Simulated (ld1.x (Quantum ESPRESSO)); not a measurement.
# Pseudopotential generation for iodine: ultrasoft, PBE

Task: generate the file, and judge it by its errors in other configurations, its logarithmic derivatives, its ghosts and its cutoff.

The numbers are computed with ld1.x (Quantum ESPRESSO) 7.5 (PBE, scalar-relativistic, spin-unpolarised reference atom).

## (1) The design

The settings as typed:

* element: iodine (I, Z = 53)
* type: ultrasoft
* frozen core: [Ar] 3d10
* valence charge: 25
* reference configuration: 4s2 4p6 4d10 5s2 5p5
* partial waves: 4s (bound): rcut 1.00, rcutus 1.10 bohr; 5s (bound): rcut 1.00, rcutus 1.10 bohr; 4p (bound): rcut 1.05, rcutus 1.10 bohr; 5p (bound): rcut 1.05, rcutus 1.10 bohr; 4d (bound): rcut 0.80, rcutus 0.95 bohr; 4d channel at -2.85 Ry: rcut 0.80, rcutus 0.95 bohr
* local potential: all-electron potential smoothed inside 0.75 bohr (lloc = -1)
* core correction: not asked for
* augmentation charge: PSQ, radius 0.60 bohr

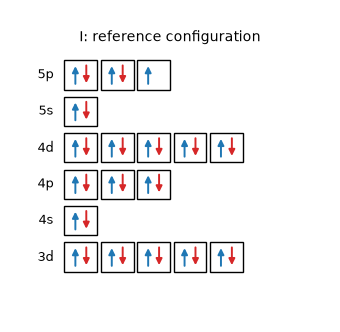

The outer shells as boxes. The arrows follow Hund's rule for the drawing; the calculation itself is spin-unpolarised.

The nodes and maxima of the atom's own shells, from an earlier all-electron run, set the scale for the radii.

All-electron outer shells of the reference configuration (PBE, scalar-relativistic, ld1.x):

```json
{"shell": "3p", "level (eV)": "-859.35", "outermost node (bohr)": "0.13", "outermost maximum (bohr)": "0.28"}
{"shell": "3d", "level (eV)": "-605.97", "outermost node (bohr)": "–", "outermost maximum (bohr)": "0.23"}
{"shell": "4s", "level (eV)": "-180.60", "outermost node (bohr)": "0.37", "outermost maximum (bohr)": "0.68"}
{"shell": "4p", "level (eV)": "-127.57", "outermost node (bohr)": "0.37", "outermost maximum (bohr)": "0.72"}
{"shell": "4d", "level (eV)": "-50.28", "outermost node (bohr)": "0.35", "outermost maximum (bohr)": "0.78"}
{"shell": "5s", "level (eV)": "-17.41", "outermost node (bohr)": "0.88", "outermost maximum (bohr)": "1.70"}
{"shell": "5p", "level (eV)": "-7.09", "outermost node (bohr)": "0.96", "outermost maximum (bohr)": "2.02"}
```

## (2) Generation

File I.in:

```
 &input
   title='I', zed=53., rel=1, dft='PBE', iswitch=3,
   config='[Kr] 4d10 5s2 5p5',
   nld=3, rlderiv=1.20, eminld=-15.0, emaxld=5.0, deld=0.04
 /
 &inputp
   pseudotype=3, tm=.true., lloc=-1, rcloc=0.75,
   nlcc=.false.,
   which_augfun='PSQ', rmatch_augfun=0.60,
   file_pseudopw='I.UPF', file_wfcaegen='ae.wfc', file_wfcncgen='nc.wfc', file_beta='beta', file_chi='chi', file_wfcusgen='us.wfc'
 /
6
4S  1  0   2.00   0.00  1.00  1.10  0.0
5S  2  0   2.00   0.00  1.00  1.10  0.0
4P  2  1   6.00   0.00  1.05  1.10  0.0
5P  3  1   5.00   0.00  1.05  1.10  0.0
4D  3  2  10.00   0.00  0.80  0.95  0.0
4D  3  2   0.00  -2.85  0.80  0.95  0.0
 &test
   configts(1)='4s2 4p6 4d10 5s2 5p5'
 /
```

The run is started by

```bash
ld1.x < I.in > I.out
```

The output, I.out (without the banner and most projector matrices):

```text
     Program LD1 v.7.5
     --------------------------- All-electron run ----------------------------

     I
     scalar relativistic calculation

     atomic number is 53.00
     dft =PBE   lsd =0 sic =0 latt =0  beta=0.20 tr2=1.0E-14
     Exchange-correlation= PBE
                           (   1   4   3   4   0   0   0)
     mesh =1247 r(mesh) =  99.95380 a.u. xmin = -7.00 dx = 0.01250
     1 Ry =  13.60569312 eV, c = 137.03599908

     n l     nl                  e(Ry)          e(Ha)          e(eV)
     1 0     1S 1( 2.00)     -2424.3583     -1212.1792    -32985.0753
     2 0     2S 1( 2.00)      -374.5694      -187.2847     -5096.2757
     2 1     2P 1( 6.00)      -336.1798      -168.0899     -4573.9590
     3 0     3S 1( 2.00)       -75.5998       -37.7999     -1028.5883
     3 1     3P 1( 6.00)       -63.1611       -31.5805      -859.3504
     4 0     4S 1( 2.00)       -13.2735        -6.6367      -180.5947
     4 1     4P 1( 6.00)        -9.3762        -4.6881      -127.5694
     3 2     3D 1(10.00)       -44.5378       -22.2689      -605.9680
     4 2     4D 1(10.00)        -3.6954        -1.8477       -50.2791
     5 0     5S 1( 2.00)        -1.2794        -0.6397       -17.4072
     5 1     5P 1( 5.00)        -0.5208        -0.2604        -7.0858

     final scf error:  6.9E-15 reached in  24 iterations

     Etot =  -14232.800439 Ry,   -7116.400219 Ha, -193647.115053 eV

     Ekin =   14939.887313 Ry,    7469.943657 Ha,  203267.522078 eV
     Encl =  -34438.631382 Ry,  -17219.315691 Ha, -468561.450163 eV
     Eh   =    5627.968328 Ry,    2813.984164 Ha,   76572.409982 eV
     Exc  =    -362.024698 Ry,    -181.012349 Ha,   -4925.596949 eV

     normalization and overlap integrals

     s(1S/1S) =  1.000000  <r> =   0.0272  <r2> =    0.0010  r(max) =   0.0175
     s(2S/2S) =  1.000000  <r> =   0.1172  <r2> =    0.0162  r(max) =   0.0995
     s(2P/2P) =  1.000000  <r> =   0.1025  <r2> =    0.0128  r(max) =   0.0794
     s(3S/3S) =  1.000000  <r> =   0.3141  <r2> =    0.1127  r(max) =   0.2843
     s(3P/3P) =  1.000000  <r> =   0.3121  <r2> =    0.1130  r(max) =   0.2807
     s(4S/4S) =  1.000000  <r> =   0.7400  <r2> =    0.6185  r(max) =   0.6820
     s(4P/4P) =  1.000000  <r> =   0.7920  <r2> =    0.7147  r(max) =   0.7169
     s(3D/3D) =  1.000000  <r> =   0.2886  <r2> =    0.0986  r(max) =   0.2327
     s(4D/4D) =  1.000000  <r> =   0.9213  <r2> =    0.9944  r(max) =   0.7825
     s(5S/5S) =  1.000000  <r> =   1.9657  <r2> =    4.3827  r(max) =   1.6984
     s(5P/5P) =  1.000000  <r> =   2.4752  <r2> =    7.0926  r(max) =   2.0233

     ------------------------ End of All-electron run ------------------------

     --------------------- Generating US pseudopotential ---------------------

      Generating local potential from pseudized AE potential:
      Matching radius rcloc =   0.7500

      Local pseudo, rcloc= 0.744 Estimated cut-off energy=    44.29 Ry
      Wfc-us  4S rcutus= 1.110  Estimated cut-off energy=    44.14 Ry
      Wfc-us  5S rcutus= 1.110  Estimated cut-off energy=    87.55 Ry
      Wfc-us  4P rcutus= 1.110  Estimated cut-off energy=    68.07 Ry
      Wfc-us  5P rcutus= 1.110  Estimated cut-off energy=   120.62 Ry
      Wfc-us  4D rcutus= 0.956  Estimated cut-off energy=   125.25 Ry
      Wfc-us  4D rcutus= 0.956  Estimated cut-off energy=   127.42 Ry

     Q pseudized with Bessel functions
     Expected ecutrho=    1040.5587 due to l1=  2   l2=  2

     ------------------- End of pseudopotential generation -------------------

     [... the all-electron block is printed once more ...]


     Computing logarithmic derivative in   1.20440
     Computing logarithmic derivative in   1.20440
     Computing the partial wave expansion
     R is outside the sphere for l=    0 j= 0.00
     R is outside the sphere for l=    0 j= 0.00
     R is outside the sphere for l=    1 j= 0.00
     R is outside the sphere for l=    1 j= 0.00
     R is outside the sphere for l=    2 j= 0.00
     R is outside the sphere for l=    2 j= 0.00

     ---------------------- Testing the pseudopotential ----------------------

     I
     scalar relativistic calculation

     atomic number is 53.00   valence charge is 25.00
     dft =PBE   lsd =0 sic =0 latt =0  beta=0.20 tr2=1.0E-14
     mesh =1247 r(mesh) =  99.95380 xmin = -7.00 dx = 0.01250

     n l     nl             e AE (Ry)        e PS (Ry)    De AE-PS (Ry)
     1 0     4S   1( 2.00)      -13.27346      -13.27302       -0.00044
     2 1     4P   1( 6.00)       -9.37618       -9.37575       -0.00043
     3 2     4D   1(10.00)       -3.69545       -3.69508       -0.00037
     2 0     5S   1( 2.00)       -1.27940       -1.27928       -0.00013
     3 1     5P   1( 5.00)       -0.52079       -0.52071       -0.00008

     eps = 7.5E-15  iter = 14

     Etot =  -14232.800439 Ry,   -7116.400219 Ha, -193647.115053 eV
     Etotps =  -596.383200 Ry,    -298.191600 Ha,   -8114.206797 eV

     Ekin =     260.167604 Ry,     130.083802 Ha,    3539.760582 eV
     Encl =   -1386.101647 Ry,    -693.050824 Ha,  -18858.873651 eV
     Ehrt =     484.990623 Ry,     242.495312 Ha,    6598.633588 eV
     Ecxc =     -45.136314 Ry,     -22.568157 Ha,    -614.110837 eV
     Epseu=      89.696534 Ry,      44.848267 Ha,    1220.383521 eV

     ---------------------- End of pseudopotential test ----------------------
```

Run time: 3.5 s. Hardware: 1 thread of Neoverse-N1, shared host. (Generation and the later configuration tests together.)

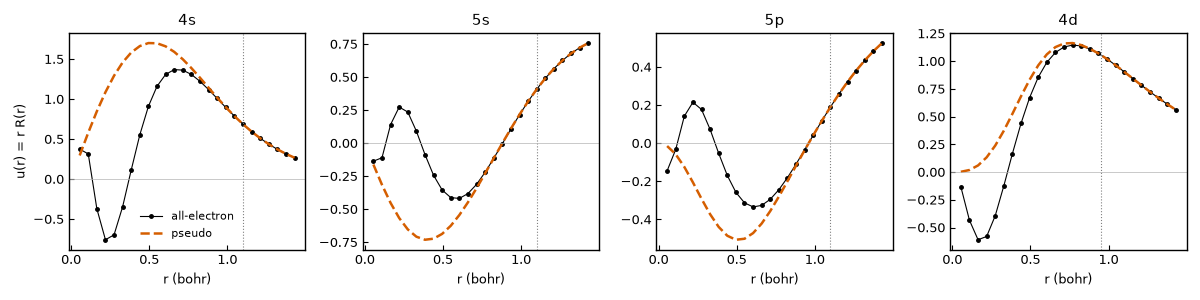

All-electron and pseudo partial waves (4s, 5s, 5p, 4d), with the matching radii dotted. The curves join 26 sampled radii, too few to resolve the innermost nodes.

[end of part 1 of 2]
